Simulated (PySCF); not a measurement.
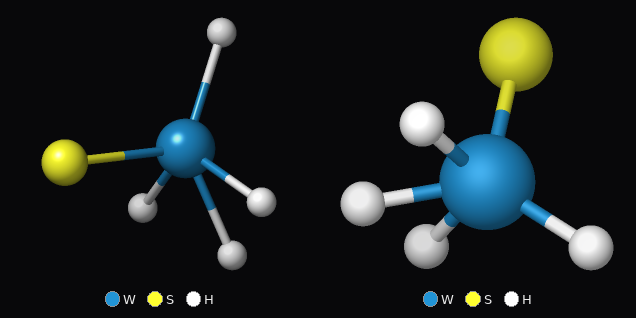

The same structure drawn twice, from different directions.

The species is neutral and a spin singlet.

Identify the structure.

Formula H4SW. The point group is Cs.

The parts below concern this one geometry. Atoms keep their numbers from picture to picture. The computed structure is the end point of a PBE0/def2-TZVP with core potentials optimisation.

### Geometry

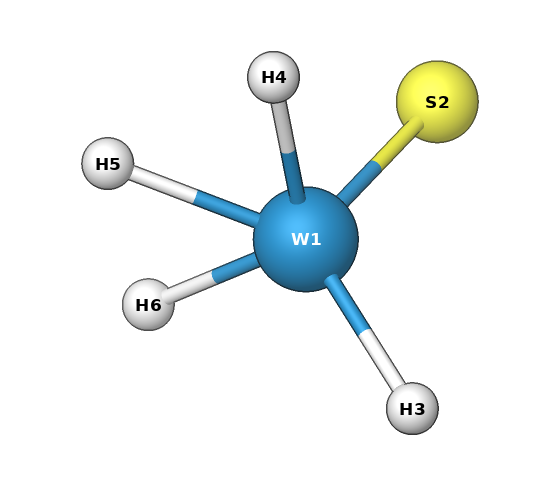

The atoms are numbered.

Give the bond lengths.

```csv
bond,length (Å)
W1–S2,2.086
W1–H3,1.755
W1–H4,1.680
W1–H5,1.691
W1–H6,1.680
```

### Dipole moment

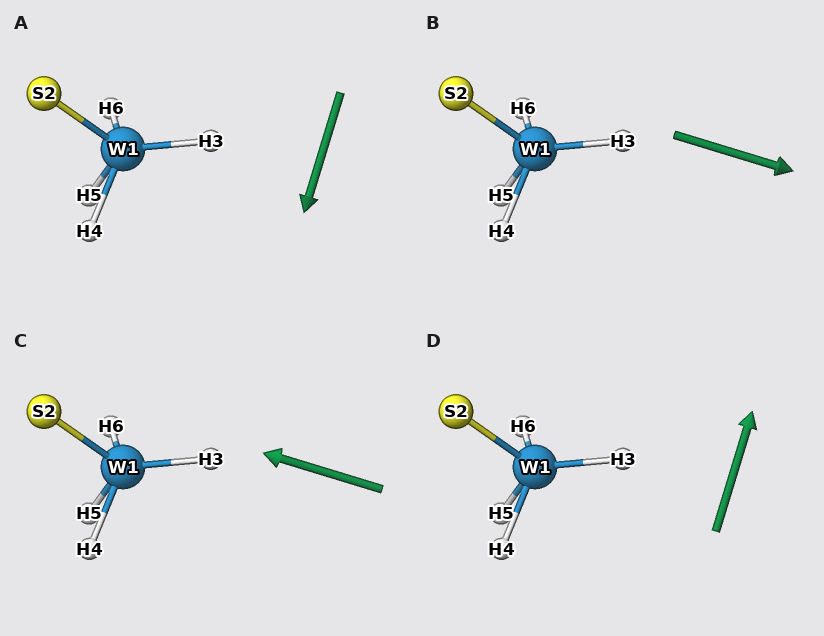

The same molecule four times, each with an arrow. Method: RKS-based PBE0, W def2-TZVP with ECP60, S def2-TZVP, H def2-TZVP; scalar-relativistic core potentials; density fitting (PySCF 2.14.0).

Question: Which arrow points along the dipole moment, from the negative to the positive end?

Answer: B. The dipole moment is 1.26 D; it points from the side of S2 to the side of H3 (the outermost atoms at the two ends).

### Thermal motion

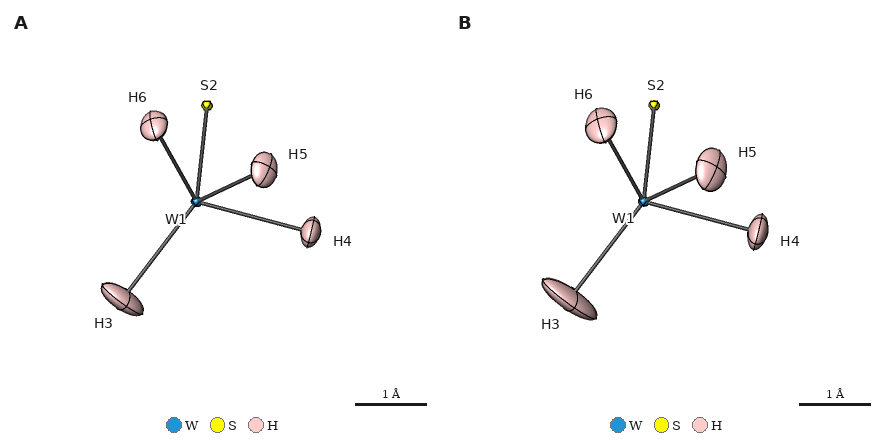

Displacement ellipsoids at the 50 % level, from the internal vibrations of the free molecule (harmonic, no overall translation or rotation; no half-axis is drawn under 0.075 Å). Vibrations computed with RKS-based PBE0, W def2-TZVP with ECP60, S def2-TZVP, H def2-TZVP; scalar-relativistic core potentials; density fitting (PySCF 2.14.0). One panel is for 298 K, the other for 600 K.

Question: Which panel is for 600 K?

Answer: B.

Question: How much does the mean-square displacement of H3 grow, and why?

Answer: U_eq goes from 0.0331 to 0.0534 Å², a factor of 1.6. Modes below kT (417 cm⁻¹ at 600 K) grow about in proportion to T, and the lowest lies at 300 cm⁻¹; the mean-square amplitude of a mode is its zero-point value times coth(ħω/2kT), which comes close to 1 only above about 3kT.

### Vibrations

Harmonic vibrations computed with RKS-based PBE0, W def2-TZVP with ECP60, S def2-TZVP, H def2-TZVP; scalar-relativistic core potentials; density fitting (PySCF 2.14.0) at a stationary point of the same level.

Question: How many vibrational modes are there, and where do they lie?

Answer: 12 modes: 300, 443, 558, 614, 695, 830, 953, 1016, 1898, 2021, 2084, 2084 cm⁻¹.

### Charges

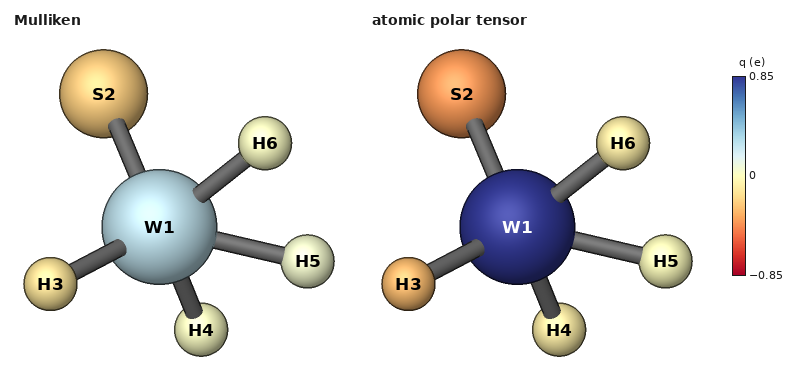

Atomic charges of one calculation by 2 schemes, on one colour scale. Method: PBE0/def2-TZVP, core potentials on W (PySCF 2.14.0).

Question: Which scheme gives the most polar picture (largest mean size of the charges)?

Answer: The atomic polar tensor charges are the largest in size here.

Question: On which atom do the schemes disagree most?

Answer: On W1 (from 0.27 to 0.84 e).

List the charges (e), one line for each set of equivalent atoms.

| atom | Mulliken | atomic polar tensor |
| --- | --- | --- |
| W1 | 0.27 | 0.84 |
| S2 | −0.22 | −0.39 |
| H3 | −0.13 | −0.28 |
| H4, H6 | 0.02 | −0.09 |
| H5 | 0.05 | 0.00 |

Mulliken values depend strongly on the basis set and can even reverse the polarity of a bond. The search tried a few shapes and spins; others may lie lower.

Timing: the PySCF run behind this (6 atoms in its input) took 59 s of wall time on 4 threads (processor not recorded).
